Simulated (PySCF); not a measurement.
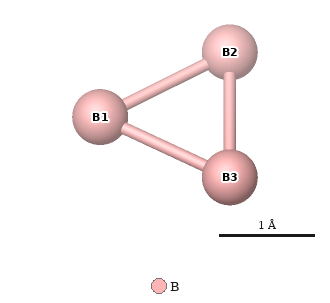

**Figure 1.** The input geometry (ball-and-stick view, seen at a tilt; atoms are numbered from 1 in the order of the input).

**Frequency calculation, with input and output: B3 (charge +1)**

System: B3, charge +1.
Method: UKS-based PBE0, B def2-TZVP; non-relativistic Hamiltonian; density fitting (PySCF 2.14.0).

**Output**
```
init E= -73.8282088107621
  alpha nocc = 7  HOMO = -0.553702527120425  LUMO = -0.434032271611242
  beta  nocc = 7  HOMO = -0.553702530849716  LUMO = -0.434032271611242
  HOMO = -0.55370252712  LUMO = -0.434032271611  gap/eV = 3.25639
cycle= 1 E= -73.8282088107629  delta_E= -7.39e-13  |g|= 2.8e-07  |ddm|= 6.02e-07
  alpha nocc = 7  HOMO = -0.553702551960159  LUMO = -0.434032290231062
  beta  nocc = 7  HOMO = -0.553702540178415  LUMO = -0.434032290231062
  HOMO = -0.553702540178  LUMO = -0.434032290231  gap/eV = 3.25639
Extra cycle  E= -73.8282088107626  delta_E= 3.13e-13  |g|= 5.71e-07  |ddm|= 7.21e-07
converged SCF energy = -73.8282088107626  <S^2> = 0.49802812  2S+1 = 1.7297724
```

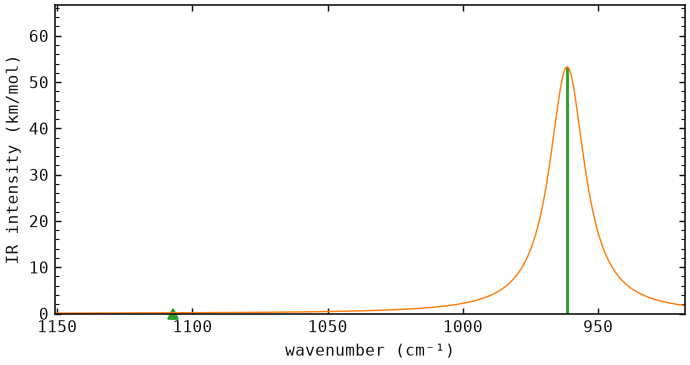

**Figure 2.** Harmonic infrared spectrum, unscaled: sticks (degenerate modes added up, dark ones marked on the axis) with a Lorentzian envelope of 16 cm⁻¹ full width, scaled to the tallest stick. 3 modes from 961 to 1107 cm⁻¹, none imaginary. The strongest line is at 961 cm⁻¹ (53 km/mol). All modes, in cm⁻¹ (km/mol): 961 (27), 961 (27), 1107 (0.0).

This output came from the following input.

**Input**
```python
from pyscf import gto, scf, dft
mol = gto.M(atom='''
B      0.068861     0.907286     0.000000
B     -0.034430    -0.453643     0.787992
B     -0.034430    -0.453643    -0.787992''',
    basis={'B': 'def2-TZVP'},
    charge=1, spin=0)
mf = dft.UKS(mol, xc='PBE0')
mf.grids.atom_grid = (75, 302)
aux = {'B': 'def2-universal-JKFIT'}
mf = mf.density_fit(auxbasis=aux)
mf.conv_tol = 1e-09
mf.diis_space = 10
mf.max_cycle = 60
mf.verbose = 4
mf.kernel()
```

The script is an equivalent of the set-up of the self-consistent field. The run itself was carried out by a driver, which started from the orbitals of the step before it where there was one and computed the further properties.

Launch command:
```bash
OMP_NUM_THREADS=2 python axn.py task.json out
```

**Results in brief**

| quantity | value |
| --- | --- |
| outcome | converged |
| total energy | −73.828209 hartree |
| ⟨S²⟩ | 0.498 |
| HOMO | −15.07 eV |
| LUMO | −11.81 eV |
| zero-point energy | 0.006903 hartree |
| wavenumbers, lowest and highest | 961 and 1107 cm⁻¹ |
| hardware | 2 threads of Arm Neoverse V2, 24 GiB of memory available, shared host |
| wall time | 14 s (CPU time 25 s) |
| peak memory | 0.96 GiB |

**Notes**

Checks after the run noted: the SCF density has lower symmetry than the nuclear frame; spin contamination. ⟨S²⟩ is 0.50 against 0.00 for a pure state: the solution is spin-contaminated.
